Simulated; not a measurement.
**Molecular dynamics, with input and output: C2H7BSi (part 4 of 5)**

C2H7BSi; RKS PBE/6-31G*. It belongs to a series of runs on one base structure; here: dynamics from the highest image of the converged band.

Geometry of the input (Å):
```
Si -0.8478  1.4012  -0.8340
B  0.3066  -0.0601  -0.1545
C  0.1768  -1.0422  1.2091
C  1.3552  -0.9420  0.3843
H  -2.1684  0.8427  -1.2845
H  -1.1245  2.3908  0.2631
H  -0.2521  2.1464  -1.9950
H  -0.4223  -1.9601  1.3166
H  0.1484  -0.3806  2.0837
H  0.7304  -0.8345  -1.0570
H  2.1632  -1.6186  0.0886
```

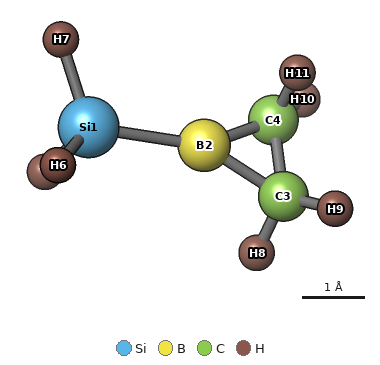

Fig. 1: The geometry at step 115 of the log (ball-and-stick view, seen at a tilt; atoms are numbered from 1 in the order of the input).

## Trajectory as extended XYZ, continued
```
11
Properties=species:S:1:pos:R:3:forces:R:3 step=79 time_fs=39.5 energy=-10730.86866 temperature=846.9
Si   -0.8411    1.4094   -0.8754    0.0907   0.2226   0.2776
B     0.2276    0.0299    0.1041   -0.4268  -0.0885  -0.1604
C     0.1817   -1.0204    1.2575    0.9841  -0.3033  -0.2408
C     1.3298   -1.0209    0.1485   -0.2542  -0.7264   0.1534
H    -2.0142    0.8555   -1.6503    0.1236  -0.1041   0.1475
H    -1.3826    2.2448    0.2508   -0.1583   0.2115  -0.1255
H    -0.0880    2.3126   -1.8139    0.0077  -0.0462   0.0168
H    -0.4599   -1.9229    1.2881    0.0089   0.4567   0.0451
H     0.5022   -0.6956    2.2739   -0.1491  -0.0338  -0.4702
H     0.9818   -1.7286   -0.6786    0.8906   0.4620   0.6121
H     2.4392   -0.9938    0.3584   -1.1171  -0.0505  -0.2556
11
Properties=species:S:1:pos:R:3:forces:R:3 step=82 time_fs=41.0 energy=-10730.90955 temperature=882.0
Si   -0.8399    1.4113   -0.8776    0.0325   0.1642   0.2934
B     0.2184    0.0396    0.1299   -0.2546  -0.3670  -0.7030
C     0.1854   -1.0172    1.2537    0.9134  -0.5234   0.1030
C     1.3279   -1.0367    0.1289   -0.2594   0.1398   1.0369
H    -2.0114    0.8473   -1.6588    0.2059  -0.0921   0.1899
H    -1.3965    2.2338    0.2432   -0.2159   0.3250  -0.0901
H    -0.0906    2.3180   -1.8173    0.0173  -0.0723   0.0450
H    -0.4796   -1.9144    1.2818    0.1802   0.6886   0.0364
H     0.5223   -0.7067    2.2738   -0.2056  -0.1272  -0.5406
H     1.0627   -1.8042   -0.6223    0.6028   0.1034  -0.0548
H     2.4175   -0.9078    0.3924   -1.0166  -0.2391  -0.3160
11
Properties=species:S:1:pos:R:3:forces:R:3 step=85 time_fs=42.5 energy=-10730.90588 temperature=878.9
Si   -0.8387    1.4134   -0.8796   -0.0087   0.1577   0.3923
B     0.2086    0.0485    0.1543   -0.0908  -0.6590  -1.3052
C     0.1907   -1.0150    1.2500    0.9212  -0.5639   0.1620
C     1.3254   -1.0523    0.1112   -0.6120   0.9943   1.7178
H    -2.0043    0.8371   -1.6633    0.2358  -0.1019   0.1915
H    -1.4151    2.2298    0.2336   -0.2407   0.3861  -0.0996
H    -0.0927    2.3220   -1.8199    0.0359  -0.0870   0.0567
H    -0.4958   -1.8916    1.2764    0.1345   0.6025   0.0138
H     0.5381   -0.7203    2.2626   -0.1400  -0.1258  -0.2819
H     1.1566   -1.8776   -0.5669    0.3349  -0.2606  -0.5757
H     2.3745   -0.8269    0.4197   -0.5701  -0.3424  -0.2717
11
Properties=species:S:1:pos:R:3:forces:R:3 step=88 time_fs=44.0 energy=-10730.86073 temperature=840.0
Si   -0.8375    1.4155   -0.8814   -0.0397   0.2072   0.5744
B     0.1986    0.0561    0.1761    0.0422  -0.8805  -1.8914
C     0.1977   -1.0138    1.2465    1.0127  -0.4574   0.0257
C     1.3218   -1.0662    0.0966   -1.1820   1.0935   1.7242
H    -1.9922    0.8247   -1.6637    0.2101  -0.1342   0.1510
H    -1.4387    2.2340    0.2217   -0.2202   0.3802  -0.1605
H    -0.0941    2.3241   -1.8212    0.0638  -0.0889   0.0507
H    -0.5094   -1.8562    1.2712   -0.1138   0.2577  -0.0122
H     0.5510   -0.7366    2.2456    0.0140  -0.0649   0.1906
H     1.2579   -1.9555   -0.5229    0.1845   0.0137  -0.4973
H     2.3194   -0.7531    0.4412    0.0283  -0.3264  -0.1552
11
Properties=species:S:1:pos:R:3:forces:R:3 step=91 time_fs=45.5 energy=-10730.75845 temperature=752.2
Si   -0.8363    1.4178   -0.8826   -0.0686   0.2965   0.8010
B     0.1887    0.0620    0.1941    0.1482  -0.9760  -2.3841
C     0.2066   -1.0133    1.2431    1.1282  -0.3377  -0.0439
C     1.3161   -1.0782    0.0849   -1.4476   0.5139   1.3511
H    -1.9757    0.8093   -1.6610    0.1422  -0.1814   0.0781
H    -1.4670    2.2462    0.2063   -0.1579   0.3152  -0.2529
H    -0.0941    2.3243   -1.8214    0.0974  -0.0820   0.0306
H    -0.5256   -1.8154    1.2658   -0.4122  -0.1256  -0.0331
H     0.5642   -0.7543    2.2327    0.1488  -0.0239   0.5879
H     1.3631   -2.0321   -0.4889   -0.0283   0.8771  -0.0515
H     2.2647   -0.6862    0.4594    0.4498  -0.2760  -0.0832
11
Properties=species:S:1:pos:R:3:forces:R:3 step=94 time_fs=47.0 energy=-10730.62551 temperature=638.3
Si   -0.8352    1.4204   -0.8833   -0.1039   0.3961   1.0076
B     0.1791    0.0659    0.2074    0.2554  -0.9604  -2.7269
C     0.2175   -1.0135    1.2397    1.1110  -0.3964   0.2284
C     1.3079   -1.0892    0.0758   -1.1487   0.0833   1.1766
H    -1.9561    0.7900   -1.6566    0.0603  -0.2281  -0.0066
H    -1.4987    2.2652    0.1856   -0.0710   0.2149  -0.3418
H    -0.0920    2.3227   -1.8210    0.1298  -0.0738   0.0042
H    -0.5502   -1.7768    1.2596   -0.4880  -0.2596  -0.0470
H     0.5803   -0.7726    2.2317    0.1404  -0.0694   0.6101
H     1.4675   -2.0901   -0.4564   -0.3678   1.6170   0.2573
H     2.2190   -0.6255    0.4755    0.4825  -0.3237  -0.1619
11
Properties=species:S:1:pos:R:3:forces:R:3 step=97 time_fs=48.5 energy=-10730.52789 temperature=554.5
Si   -0.8342    1.4232   -0.8831   -0.1553   0.4724   1.1253
B     0.1701    0.0679    0.2152    0.3891  -0.9029  -2.8791
C     0.2303   -1.0145    1.2368    0.8249  -0.6696   0.8079
C     1.2976   -1.1000    0.0688   -0.5645   0.2245   1.3179
H    -1.9352    0.7659   -1.6523    0.0006  -0.2526  -0.0764
H    -1.5319    2.2888    0.1575    0.0177   0.1075  -0.3941
H    -0.0872    2.3195   -1.8205    0.1529  -0.0730  -0.0193
H    -0.5848   -1.7433    1.2525   -0.1988  -0.0811  -0.0534
H     0.5993   -0.7926    2.2433   -0.0180  -0.1736   0.2593
H     1.5639   -2.1142   -0.4188   -0.7017   1.8124   0.2610
H     2.1833   -0.5720    0.4879    0.2530  -0.4640  -0.3492
11
Properties=species:S:1:pos:R:3:forces:R:3 step=100 time_fs=50.0 energy=-10730.48137 temperature=514.3
Si   -0.8332    1.4264   -0.8822   -0.2266   0.4955   1.1064
B     0.1618    0.0681    0.2172    0.5525  -0.8835  -2.8144
C     0.2446   -1.0167    1.2353    0.3300  -0.9458   1.3554
C     1.2863   -1.1103    0.0642   -0.1234   0.8885   1.6168
H    -1.9141    0.7364   -1.6495   -0.0092  -0.2349  -0.1085
H    -1.5648    2.3148    0.1210    0.0882   0.0165  -0.3901
H    -0.0790    2.3147   -1.8204    0.1605  -0.0851  -0.0327
H    -0.6233   -1.7115    1.2443    0.2765   0.1707  -0.0493
H     0.6178   -0.8162    2.2604   -0.2049  -0.2458  -0.1691
H     1.6455   -2.1002   -0.3760   -0.8750   1.3828  -0.0105
H     2.1531   -0.5283    0.4929    0.0315  -0.5589  -0.5040
11
Properties=species:S:1:pos:R:3:forces:R:3 step=103 time_fs=51.5 energy=-10730.45880 temperature=494.7
Si   -0.8325    1.4300   -0.8803   -0.3057   0.4472   0.9420
B     0.1546    0.0665    0.2137    0.7295  -0.9411  -2.5384
C     0.2596   -1.0205    1.2362   -0.1999  -1.0080   1.5720
C     1.2747   -1.1190    0.0626   -0.0907   1.8939   1.9227
H    -1.8932    0.7019   -1.6491    0.0345  -0.1667  -0.0962
H    -1.5958    2.3412    0.0762    0.1267  -0.0425  -0.3262
H    -0.0675    2.3081   -1.8210    0.1503  -0.1100  -0.0327
H    -0.6561   -1.6762    1.2350    0.6450   0.2541  -0.0331
H     0.6320   -0.8450    2.2742   -0.3000  -0.2293  -0.3970
H     1.7087   -2.0573   -0.3338   -0.7635   0.3998  -0.4847
H     2.1238   -0.4964    0.4872   -0.0262  -0.4974  -0.5284
11
Properties=species:S:1:pos:R:3:forces:R:3 step=106 time_fs=53.0 energy=-10730.43211 temperature=472.0
Si   -0.8320    1.4339   -0.8778   -0.3643   0.3269   0.6654
B     0.1489    0.0630    0.2050    0.8897  -1.0447  -2.0966
C     0.2741   -1.0262    1.2399   -0.6312  -0.8052   1.3759
C     1.2629   -1.1243    0.0644   -0.3921   2.7804   2.0447
H    -1.8715    0.6639   -1.6506    0.1085  -0.0581  -0.0518
H    -1.6241    2.3667    0.0244    0.1281  -0.0643  -0.2129
H    -0.0527    2.2991   -1.8223    0.1251  -0.1414  -0.0215
H    -0.6754   -1.6359    1.2249    0.7318   0.1001  -0.0100
H     0.6400   -0.8786    2.2799   -0.2571  -0.1254  -0.3119
H     1.7559   -2.0061   -0.3021   -0.4387  -0.7041  -0.9709
H     2.0942   -0.4749    0.4704    0.1002  -0.2643  -0.4103
11
Properties=species:S:1:pos:R:3:forces:R:3 step=109 time_fs=54.5 energy=-10730.42210 temperature=463.4
Si   -0.8318    1.4381   -0.8747   -0.3737   0.1517   0.3383
B     0.1450    0.0574    0.1922    0.9921  -1.1135  -1.5595
C     0.2875   -1.0332    1.2460   -0.8900  -0.4064   0.8851
C     1.2504   -1.1247    0.0698   -0.4803   2.7867   1.7167
H    -1.8475    0.6247   -1.6533    0.1762   0.0667   0.0011
H    -1.6497    2.3908   -0.0319    0.0984  -0.0551  -0.0722
H    -0.0352    2.2870   -1.8240    0.0912  -0.1692  -0.0048
H    -0.6795   -1.5937    1.2147    0.5052  -0.2373   0.0097
H     0.6427   -0.9147    2.2793   -0.1031   0.0275   0.0382
H     1.7932   -1.9689   -0.2907   -0.3535  -1.1085  -1.1423
H     2.0670   -0.4590    0.4449    0.3374   0.0574  -0.2103
11
Properties=species:S:1:pos:R:3:forces:R:3 step=112 time_fs=56.0 energy=-10730.43562 temperature=474.8
Si   -0.8318    1.4424   -0.8714   -0.3219  -0.0475   0.0274
B     0.1430    0.0496    0.1762    0.9972  -1.0711  -0.9960
C     0.2994   -1.0410    1.2537   -0.9646   0.0651   0.3862
C     1.2372   -1.1201    0.0783    0.0705   1.8536   0.9383
H    -1.8197    0.5868   -1.6560    0.2065   0.1801   0.0390
H    -1.6732    2.4138   -0.0897    0.0558  -0.0337   0.0681
H    -0.0158    2.2714   -1.8259    0.0558  -0.1835   0.0112
H    -0.6731   -1.5567    1.2047    0.0794  -0.6316   0.0189
H     0.6431   -0.9504    2.2796    0.0669   0.1728   0.4271
H     1.8220   -1.9540   -0.3032   -0.7709  -0.6017  -0.8843
H     2.0470   -0.4420    0.4148    0.5252   0.2976  -0.0359
11
Properties=species:S:1:pos:R:3:forces:R:3 step=115 time_fs=57.5 energy=-10730.43924 temperature=478.0
Si   -0.8322    1.4467   -0.8680   -0.2188  -0.2341  -0.2156
B     0.1431    0.0397    0.1582    0.8816  -0.8858  -0.4509
C     0.3095   -1.0487    1.2622   -0.9744   0.4500   0.2025
C     1.2241   -1.1123    0.0884    1.0033   0.8246   0.0626
H    -1.7876    0.5529   -1.6579    0.1833   0.2602   0.0466
H    -1.6955    2.4361   -0.1461    0.0249  -0.0257   0.1825
H     0.0048    2.2518   -1.8275    0.0246  -0.1770   0.0216
H    -0.6648   -1.5331    1.1951   -0.2637  -0.9089   0.0287
H     0.6449   -0.9823    2.2887    0.1317   0.2671   0.5314
H     1.8341   -1.9517   -0.3345   -1.2858   0.1329  -0.4449
H     2.0379   -0.4190    0.3837    0.4933   0.2968   0.0356
11
Properties=species:S:1:pos:R:3:forces:R:3 step=118 time_fs=59.0 energy=-10730.44831 temperature=485.9
Si   -0.8326    1.4508   -0.8648   -0.0856  -0.3799  -0.3659
B     0.1448    0.0280    0.1394    0.6383  -0.5693   0.0621
C     0.3179   -1.0556    1.2711   -1.1285   0.6196   0.3840
C     1.2128   -1.1028    0.0987    1.8930   0.2343  -0.6352
H    -1.7516    0.5244   -1.6588    0.1060   0.2953   0.0183
H    -1.7173    2.4578   -0.1987    0.0263  -0.0506   0.2569
H     0.0260    2.2284   -1.8286    0.0001  -0.1470   0.0241
H    -0.6615   -1.5287    1.1861   -0.2401  -0.9387   0.0652
H     0.6492   -1.0086    2.3085    0.0553   0.3106   0.2396
H     1.8190   -1.9471   -0.3755   -1.4984   0.5657  -0.0790
H     2.0391   -0.3899    0.3533    0.2335   0.0602   0.0298
11
Properties=species:S:1:pos:R:3:forces:R:3 step=121 time_fs=60.5 energy=-10730.47678 temperature=510.3
Si   -0.8332    1.4546   -0.8619    0.0590  -0.4769  -0.4291
B     0.1479    0.0152    0.1206    0.2742  -0.1568   0.5472
C     0.3241   -1.0614    1.2807   -1.4606   0.5851   0.6270
C     1.2049   -1.0929    0.1079    2.4492   0.0640  -1.0557
H    -1.7134    0.5022   -1.6594   -0.0127   0.2850  -0.0416
H    -1.7383    2.4783   -0.2458    0.0642  -0.1105   0.2930
H     0.0472    2.2019   -1.8293   -0.0179  -0.0952   0.0196
H    -0.6629   -1.5441    1.1786    0.1275  -0.7459   0.1356
H     0.6546   -1.0283    2.3333   -0.0763   0.3292  -0.2124
H     1.7722   -1.9310   -0.4185   -1.3282   0.5763   0.0925
H     2.0452   -0.3597    0.3236   -0.0783  -0.2544   0.0240
11
Properties=species:S:1:pos:R:3:forces:R:3 step=124 time_fs=62.0 energy=-10730.50447 temperature=533.9
Si   -0.8337    1.4580   -0.8593    0.2035  -0.5406  -0.4354
B     0.1515    0.0020    0.1029   -0.1865   0.3071   1.0054
C     0.3278   -1.0662    1.2914   -1.7670   0.4697   0.5974
C     1.2014   -1.0829    0.1152    2.5213   0.1765  -1.1255
H    -1.6755    0.4861   -1.6609   -0.1495   0.2413  -0.1186
H    -1.7580    2.4963   -0.2866    0.1245  -0.1876   0.3043
H     0.0680    2.1734   -1.8295   -0.0319  -0.0273   0.0113
H    -0.6614   -1.5755    1.1740    0.5427  -0.4718   0.2119
H     0.6585   -1.0409    2.3537   -0.1564   0.3420  -0.5122
H     1.6974   -1.9031   -0.4600   -0.8474   0.1878   0.0064
H     2.0498   -0.3349    0.2944   -0.2533  -0.4971   0.0550
11
Properties=species:S:1:pos:R:3:forces:R:3 step=126 time_fs=63.0 energy=-10730.51038 temperature=539.0
Si   -0.8339    1.4600   -0.8578    0.2960  -0.5802  -0.4288
B     0.1537   -0.0064    0.0922   -0.5276   0.6219   1.2918
C     0.3285   -1.0689    1.2991   -1.8556   0.4061   0.3524
C     1.2016   -1.0760    0.1190    2.3305   0.3101  -0.9820
H    -1.6518    0.4783   -1.6632   -0.2358   0.2049  -0.1682
H    -1.7697    2.5063   -0.3102    0.1652  -0.2351   0.3061
H     0.0815    2.1540   -1.8295   -0.0407   0.0228   0.0065
H    -0.6546   -1.6024    1.1734    0.7123  -0.3126   0.2484
H     0.6593   -1.0452    2.3616   -0.1527   0.3516  -0.5412
H     1.6367   -1.8817   -0.4874   -0.4509  -0.2095  -0.1763
H     2.0501   -0.3239    0.2756   -0.2405  -0.5799   0.0914
11
Properties=species:S:1:pos:R:3:forces:R:3 step=129 time_fs=64.5 energy=-10730.50076 temperature=530.9
Si   -0.8341    1.4627   -0.8557    0.4238  -0.6607  -0.4347
B     0.1561   -0.0180    0.0784   -1.0488   1.0634   1.6819
C     0.3267   -1.0723    1.3112   -1.7564   0.3830  -0.3160
C     1.2052   -1.0652    0.1232    1.8844   0.2538  -0.7212
H    -1.6208    0.4702   -1.6698   -0.3360   0.1599  -0.2208
H    -1.7842    2.5168   -0.3400    0.2090  -0.2812   0.3098
H     0.1010    2.1254   -1.8294   -0.0559   0.0989   0.0040
H    -0.6314   -1.6482    1.1770    0.7233  -0.1736   0.2656
H     0.6580   -1.0453    2.3642   -0.0605   0.3715  -0.3209
H     1.5385   -1.8544   -0.5322    0.0190  -0.6547  -0.3977
H     2.0468   -0.3179    0.2491   -0.0020  -0.5603   0.1500
11
Properties=species:S:1:pos:R:3:forces:R:3 step=132 time_fs=66.0 energy=-10730.48200 temperature=514.7
Si   -0.8339    1.4649   -0.8540    0.5327  -0.7852  -0.4864
B     0.1564   -0.0275    0.0679   -1.5093   1.4029   2.0103
C     0.3218   -1.0750    1.3226   -1.3929   0.4740  -1.1442
C     1.2123   -1.0541    0.1260    1.3802  -0.4648  -0.8242
H    -1.5969    0.4656   -1.6811   -0.3826   0.1468  -0.2290
H    -1.7943    2.5214   -0.3632    0.2175  -0.2826   0.3207
H     0.1193    2.0989   -1.8292   -0.0755   0.1701   0.0103
H    -0.5932   -1.6979    1.1862    0.4691  -0.1861   0.2355
H     0.6555   -1.0374    2.3602    0.0877   0.4004   0.0749
H     1.4403   -1.8401   -0.5848    0.2190  -0.4951  -0.1581
H     2.0437   -0.3236    0.2258    0.4541  -0.3803   0.1903
11
Properties=species:S:1:pos:R:3:forces:R:3 step=135 time_fs=67.5 energy=-10730.44470 temperature=482.7
Si   -0.8334    1.4665   -0.8527    0.6178  -0.9496  -0.5920
B     0.1536   -0.0342    0.0615   -1.8064   1.5543   2.2645
C     0.3145   -1.0769    1.3320   -0.8549   0.6447  -1.7837
C     1.2219   -1.0438    0.1274    0.7689  -1.4503  -1.2524
H    -1.5811    0.4643   -1.6973   -0.3715   0.1726  -0.1866
H    -1.7997    2.5200   -0.3795    0.1853  -0.2356   0.3393
H     0.1359    2.0761   -1.8287   -0.0993   0.2320   0.0256
H    -0.5450   -1.7518    1.2004    0.1095  -0.3050   0.1811
H     0.6548   -1.0208    2.3576    0.1839   0.4277   0.3354
H     1.3467   -1.8358   -0.6402    0.3512   0.0894   0.4802
H     2.0505   -0.3375    0.2065    0.9154  -0.1802   0.1887
11
Properties=species:S:1:pos:R:3:forces:R:3 step=138 time_fs=69.0 energy=-10730.41662 temperature=459.0
Si   -0.8323    1.4673   -0.8519    0.6720  -1.1217  -0.7324
B     0.1473   -0.0378    0.0596   -1.8591   1.4696   2.4374
C     0.3055   -1.0776    1.3382   -0.3366   0.7469  -1.9855
C     1.2328   -1.0361    0.1264    0.2299  -1.8482  -1.5335
H    -1.5733    0.4667   -1.7174   -0.3158   0.2242  -0.1052
H    -1.8012    2.5136   -0.3884    0.1216  -0.1516   0.3606
H     0.1504    2.0583   -1.8277   -0.1230   0.2821   0.0472
H    -0.4942   -1.8122    1.2186   -0.0987  -0.3532   0.1493
H     0.6578   -0.9952    2.3615    0.1315   0.4233   0.2088
H     1.2607   -1.8299   -0.6854    0.5528   0.5395   1.0184
H     2.0764   -0.3557    0.1912    1.0254  -0.2110   0.1351
11
Properties=species:S:1:pos:R:3:forces:R:3 step=141 time_fs=70.5 energy=-10730.44987 temperature=487.4
Si   -0.8308    1.4673   -0.8516    0.6821  -1.2511  -0.8695
B     0.1373   -0.0384    0.0625   -1.6563   1.1766   2.5203
C     0.2960   -1.0769    1.3408   -0.0216   0.6013  -1.8430
C     1.2443   -1.0316    0.1228    0.0078  -1.3608  -1.4041
H    -1.5722    0.4739   -1.7397   -0.2383   0.2769  -0.0085
H    -1.8001    2.5039   -0.3896    0.0488  -0.0553   0.3752
H     0.1623    2.0465   -1.8257   -0.1399   0.3188   0.0712
H    -0.4450   -1.8797    1.2401   -0.0158  -0.1322   0.1642
H     0.6634   -0.9604    2.3695   -0.0469   0.3645  -0.2102
H     1.1867   -1.8130   -0.7093    0.7480   0.5877   1.1533
H     2.1235   -0.3789    0.1788    0.6323  -0.5264   0.0511
11
Properties=species:S:1:pos:R:3:forces:R:3 step=144 time_fs=72.0 energy=-10730.52804 temperature=554.3
Si   -0.8287    1.4663   -0.8520    0.6313  -1.2885  -0.9604
B     0.1240   -0.0367    0.0706   -1.2529   0.7561   2.4930
C     0.2863   -1.0753    1.3402    0.1253   0.2152  -1.6295
C     1.2557   -1.0295    0.1167    0.0042  -0.2940  -0.8269
H    -1.5763    0.4870   -1.7622   -0.1615   0.3065   0.0784
H    -1.7980    2.4930   -0.3828   -0.0031   0.0210   0.3718
H     0.1712    2.0416   -1.8222   -0.1435   0.3404   0.0942
H    -0.3959   -1.9497    1.2651    0.2093   0.3299   0.1906
H     0.6680   -0.9179    2.3729   -0.2339   0.2697  -0.5999
H     1.1286   -1.7841   -0.7092    0.8262   0.2095   0.8125
H     2.1838   -0.4135    0.1675   -0.0013  -0.8657  -0.0238
11
Properties=species:S:1:pos:R:3:forces:R:3 step=147 time_fs=73.5 energy=-10730.60746 temperature=622.5
Si   -0.8261    1.4644   -0.8531    0.5117  -1.2060  -0.9711
B     0.1082   -0.0336    0.0836   -0.7360   0.3009   2.3260
C     0.2769   -1.0732    1.3366    0.2685  -0.2113  -1.5159
C     1.2672   -1.0279    0.1091   -0.0117   0.9139   0.0932
H    -1.5838    0.5067   -1.7831   -0.1017   0.2980   0.1360
H    -1.7958    2.4824   -0.3680   -0.0098   0.0516   0.3410
H     0.1770    2.0439   -1.8166   -0.1305   0.3464   0.1135
H    -0.3425   -2.0126    1.2941    0.3301   0.7858   0.1810
H     0.6677   -0.8696    2.3639   -0.3297   0.1843  -0.7259
H     1.0880   -1.7512   -0.6922    0.7158  -0.4899   0.0803
H     2.2444   -0.4663    0.1557   -0.5067  -0.9737  -0.0580
```

Time and hardware: the PBE/6-31G* dynamics run behind this (11 atoms in its input) took 8.9 min of wall time on one thread of Arm Neoverse V1, with a peak memory of 0.15 GiB. Launch command: `dft run input.yaml --threads 1 --pin off --max-ram 2048MiB --backend cpu --events-out ev --progress --plain --runs-dir out`. The host was shared with other jobs. The program was a development build.
